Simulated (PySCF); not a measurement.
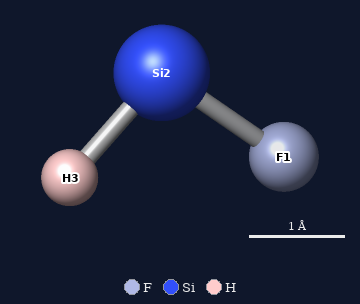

*The starting structure (ball-and-stick view, seen at a tilt; atoms are numbered from 1 in the order of the input).*

## SiHF: geometry relaxation

SiHF, computed with PBE0/def2-TZVP, RKS, dispersion D4 (PySCF 2.14.0).

The atoms were displaced at random from an optimised geometry. Figures and captions count atoms from 1; the log counts them from 0 in places.

**Input file (run.py)**
```python
from pyscf import gto, dft
from pyscf.geomopt.geometric_solver import kernel as optimise

mol = gto.Mole()
mol.atom = 'geometry.xyz'
mol.max_memory = 1860
mol.verbose = 3
mol.basis = 'def2-tzvp'
mol.spin = 0
mol.build()

mf = dft.RKS(mol, xc='pbe0')
mf = mf.density_fit(auxbasis='def2-universal-jkfit')
mf.grids.level = 4
mf.max_cycle = 100
mf.disp = 'd4'
mf.conv_tol = 1e-09
converged, mol_eq = optimise(mf, maxsteps=100)
print('converged:', converged)
print(mol_eq.tostring())

mf.reset(mol_eq)
mol = mol_eq
mf.kernel()
e_tot = mf.e_tot
print(f'total energy: {e_tot:.8f} hartree')
```

**File geometry.xyz**
```
3

F     -1.099862     0.043939    -0.642394
Si     0.221299     0.592044     0.218334
H      0.881288    -0.706113     0.460589
```

Run as:
```bash
OMP_NUM_THREADS=1 python run.py
```

**The program's output**
```
#|     Arguments passed to driver run_optimizer():      |#
customengine              <pyscf.geomopt.geometric_solver.PySCFEngine object>
maxiter                   100
----------------------------------------------------------
Custom engine selected.
Bonds will be generated from interatomic distances less than 1.20 times sum of covalent radii
9 internal coordinates being used (instead of 9 Cartesians)
Internal coordinate system (atoms numbered from 1):
Distance 1-2
Distance 2-3
Angle 1-2-3
Translation-X 1-3
Translation-Y 1-3
Translation-Z 1-3
Rotation-A 1-3
Rotation-B 1-3
Rotation-C 1-3
<class 'geometric.internal.Distance'> : 2
<class 'geometric.internal.Angle'> : 1
<class 'geometric.internal.TranslationX'> : 1
<class 'geometric.internal.TranslationY'> : 1
<class 'geometric.internal.TranslationZ'> : 1
<class 'geometric.internal.RotationA'> : 1
<class 'geometric.internal.RotationB'> : 1
<class 'geometric.internal.RotationC'> : 1
> ===== Optimization Info: ====
> Job type: Energy minimization
> Maximum number of optimization cycles: 100
> Initial / maximum trust radius (Angstrom): 0.100 / 0.300
> Convergence Criteria:
> Will converge when all 5 criteria are reached:
>  |Delta-E| < 1.00e-06
>  RMS-Grad  < 3.00e-04
>  Max-Grad  < 4.50e-04
>  RMS-Disp  < 1.20e-03
>  Max-Disp  < 1.80e-03
> === End Optimization Info ===

Geometry optimization cycle 1
Cartesian coordinates (Angstrom)
 Atom        New coordinates             dX        dY        dZ
   F  -1.099862   0.043939  -0.642394    0.000000  0.000000  0.000000
  Si   0.221299   0.592044   0.218334    0.000000  0.000000  0.000000
   H   0.881288  -0.706113   0.460589    0.000000  0.000000  0.000000

WARN: Mole.unit (angstrom) is changed to Bohr

converged SCF energy = -389.761097704405
--------------- DFRKS_Scanner gradients ---------------
         x                y                z
0 F    -0.0241723044    -0.0060295306    -0.0152343357
1 Si     0.0298076889    -0.0130789656     0.0163808103
2 H    -0.0056480044     0.0191066447    -0.0011182484
----------------------------------------------
cycle 1: E = -389.761097704  dE = -389.761  norm(grad) = 0.0507823
Step    0 : Gradient = 2.932e-02/3.644e-02 (rms/max) Energy = -389.7610977044
Hessian Eigenvalues: 5.00000e-02 5.00000e-02 5.00000e-02 ... 1.60000e-01 1.79482e-01 3.98469e-01

Geometry optimization cycle 2
Cartesian coordinates (Angstrom)
 Atom        New coordinates             dX        dY        dZ
   F  -1.059969   0.026758  -0.621328    0.039893 -0.017181  0.021066
  Si   0.203094   0.634780   0.212198   -0.018205  0.042736 -0.006136
   H   0.860000  -0.731610   0.444763   -0.021288 -0.025497 -0.015826
converged SCF energy = -389.763825036362
--------------- DFRKS_Scanner gradients ---------------
         x                y                z
0 F    -0.0065556404    -0.0054163839    -0.0045470647
1 Si     0.0088026089     0.0050294960     0.0059036948
2 H    -0.0022532334     0.0003693391    -0.0013131881
----------------------------------------------
cycle 2: E = -389.763825036  dE = -0.00272733  norm(grad) = 0.0154131
Step    1 : Displace = 4.427e-02/4.829e-02 (rms/max) Trust = 1.000e-01 (=) Grad = 8.899e-03/1.173e-02 (rms/max) E (change) = -389.7638250364 (-2.727e-03) Quality = 1.073
Hessian Eigenvalues: 4.99983e-02 5.00000e-02 5.00000e-02 ... 1.51999e-01 2.15028e-01 3.23527e-01

Geometry optimization cycle 3
Cartesian coordinates (Angstrom)
 Atom        New coordinates             dX        dY        dZ
   F  -1.065480   0.041141  -0.624317   -0.005511  0.014382 -0.002989
  Si   0.190620   0.624664   0.203017   -0.012474 -0.010116 -0.009180
   H   0.878243  -0.735267   0.455346    0.018242 -0.003657  0.010583
converged SCF energy = -389.764102500518
--------------- DFRKS_Scanner gradients ---------------
         x                y                z
0 F    -0.0006383570    -0.0001359058    -0.0003456908
1 Si     0.0000281517     0.0009872968     0.0001350115
2 H     0.0005947869    -0.0008667068     0.0002553412
----------------------------------------------
cycle 3: E = -389.764102501  dE = -0.000277464  norm(grad) = 0.00164603
Step    2 : Displace = 1.866e-02/2.141e-02 (rms/max) Trust = 1.414e-01 (+) Grad = 9.503e-04/1.082e-03 (rms/max) E (change) = -389.7641025005 (-2.775e-04) Quality = 0.983
Hessian Eigenvalues: 4.99742e-02 5.00000e-02 5.00000e-02 ... 1.72043e-01 2.14202e-01 2.94019e-01

Geometry optimization cycle 4
Cartesian coordinates (Angstrom)
 Atom        New coordinates             dX        dY        dZ
   F  -1.063103   0.040472  -0.624298    0.002377 -0.000669  0.000020
  Si   0.191417   0.624517   0.203037    0.000798 -0.000147  0.000020
   H   0.875548  -0.733971   0.453909   -0.002695  0.001296 -0.001438
converged SCF energy = -389.764107487674
--------------- DFRKS_Scanner gradients ---------------
         x                y                z
0 F    -0.0000086656    -0.0000413727     0.0000455679
1 Si    -0.0000961849     0.0002540908    -0.0000277201
2 H     0.0000891244    -0.0002286629     0.0000266444
----------------------------------------------
cycle 4: E = -389.764107488  dE = -4.98716e-06  norm(grad) = 0.000373343
Step    3 : Displace = 2.322e-03/3.138e-03 (rms/max) Trust = 2.000e-01 (+) Grad = 2.155e-04/2.731e-04 (rms/max) E (change) = -389.7641074877 (-4.987e-06) Quality = 1.136
Hessian Eigenvalues: 4.83552e-02 5.00000e-02 5.00000e-02 ... 1.40600e-01 2.19509e-01 3.09540e-01

Geometry optimization cycle 5
Cartesian coordinates (Angstrom)
 Atom        New coordinates             dX        dY        dZ
   F  -1.062493   0.040960  -0.625509    0.000610  0.000488 -0.001211
  Si   0.191823   0.624226   0.202704    0.000406 -0.000292 -0.000333
   H   0.875136  -0.733558   0.453748   -0.000412  0.000413 -0.000161
converged SCF energy = -389.764107732304
--------------- DFRKS_Scanner gradients ---------------
         x                y                z
0 F    -0.0000182237    -0.0000165442     0.0000432430
1 Si     0.0000062108    -0.0000112140     0.0000024901
2 H    -0.0000049410     0.0000114303    -0.0000014103
----------------------------------------------
cycle 5: E = -389.764107732  dE = -2.44629e-07  norm(grad) = 5.29468e-05
```

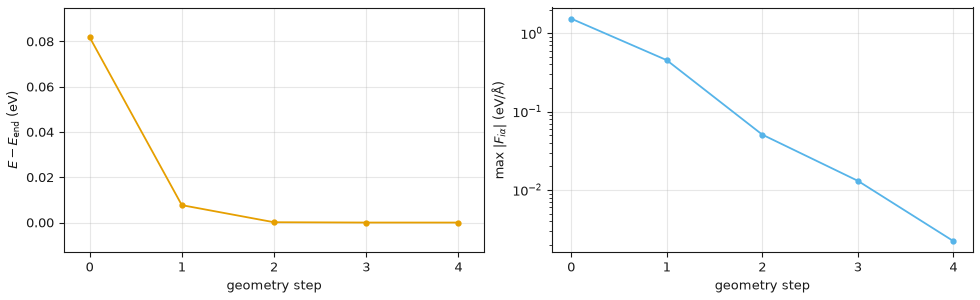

*Progress of the relaxation, step by step (steps are counted from 0).*

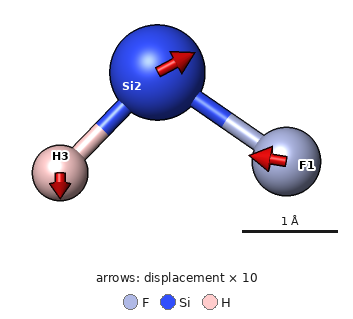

*The starting structure with the displacements as red arrows, magnified 10 times (ball-and-stick view, seen at a tilt). The two geometries are laid on each other by the best rigid fit.*

After 4 geometry steps the energy has fallen by 0.082 eV. Largest force component: 1.5 eV/Å at the start, 0.0022 eV/Å at the end. The largest move after the best rigid fit is that of Si2, 0.046 Å. Largest moves by element: Si 0.046 Å, F 0.041 Å, H 0.029 Å. Distances before and after: Si2–H3 1.476 → 1.541 Å, F1–Si2 1.669 → 1.612 Å. Among the angles that change: F1–Si2–H3 98.6° → 96.3°. (Atoms are counted from 1 in the order of the input.)

```
Step    4 : Displace = 3.909e-04/4.851e-04 (rms/max) Trust = 2.828e-01 (+) Grad = 3.057e-05/4.976e-05 (rms/max) E (change) = -389.7641077323 (-2.446e-07) Quality = 0.809
Hessian Eigenvalues: 4.83552e-02 5.00000e-02 5.00000e-02 ... 1.40600e-01 2.19509e-01 3.09540e-01
Converged! =D

converged: True
F          -1.06249254        0.04095995       -0.62550866
Si          0.19182279        0.62422578        0.20270386
H           0.87513616       -0.73355774        0.45374811
converged SCF energy = -389.764107732442
total energy: -389.76410773 hartree
```

**Trajectory as extended XYZ (Å, eV, eV/Å), 5 frames, from step=0 to step=4**
```
3
Properties=species:S:1:pos:R:3:forces:R:3 step=0 energy=-10605.93977
F    -1.0999    0.0439   -0.6424    1.2430   0.3101   0.7834
Si    0.2213    0.5920    0.2183   -1.5328   0.6725  -0.8423
H     0.8813   -0.7061    0.4606    0.2904  -0.9825   0.0575
3
Properties=species:S:1:pos:R:3:forces:R:3 step=1 energy=-10606.01399
F    -1.0600    0.0268   -0.6213    0.3371   0.2785   0.2338
Si    0.2031    0.6348    0.2122   -0.4526  -0.2586  -0.3036
H     0.8600   -0.7316    0.4448    0.1159  -0.0190   0.0675
3
Properties=species:S:1:pos:R:3:forces:R:3 step=2 energy=-10606.02154
F    -1.0655    0.0411   -0.6243    0.0328   0.0070   0.0178
Si    0.1906    0.6247    0.2030   -0.0014  -0.0508  -0.0069
H     0.8782   -0.7353    0.4553   -0.0306   0.0446  -0.0131
3
Properties=species:S:1:pos:R:3:forces:R:3 step=3 energy=-10606.02167
F    -1.0631    0.0405   -0.6243    0.0004   0.0021  -0.0023
Si    0.1914    0.6245    0.2030    0.0049  -0.0131   0.0014
H     0.8755   -0.7340    0.4539   -0.0046   0.0118  -0.0014
3
Properties=species:S:1:pos:R:3:forces:R:3 step=4 energy=-10606.02168
F    -1.0625    0.0410   -0.6255    0.0009   0.0009  -0.0022
Si    0.1918    0.6242    0.2027   -0.0003   0.0006  -0.0001
H     0.8751   -0.7336    0.4537    0.0003  -0.0006   0.0001
```

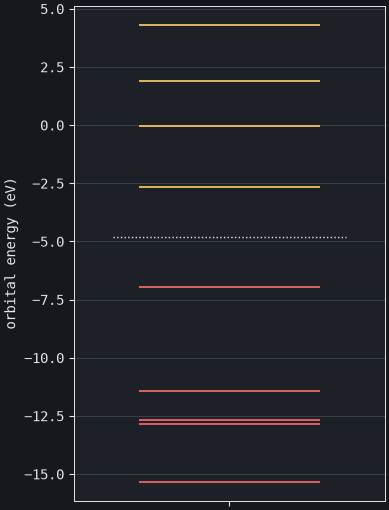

*Orbital energies near the frontier; the dotted line parts filled from empty levels, and levels within 0.02 eV of each other stand side by side.*

Highest filled −6.96 eV, lowest empty −2.65 eV, 4.31 eV apart.

**Summary**

```csv
quantity,value
outcome,converged
total energy,−389.764108 hartree
dispersion energy,−0.000819 hartree
basis functions,74
HOMO,−6.96 eV
LUMO,−2.65 eV
dipole moment,0.96 D
hardware,"1 thread of Arm Neoverse V2, 24 GiB of memory available, shared host"
wall time,21 s
peak memory,0.74 GiB
```
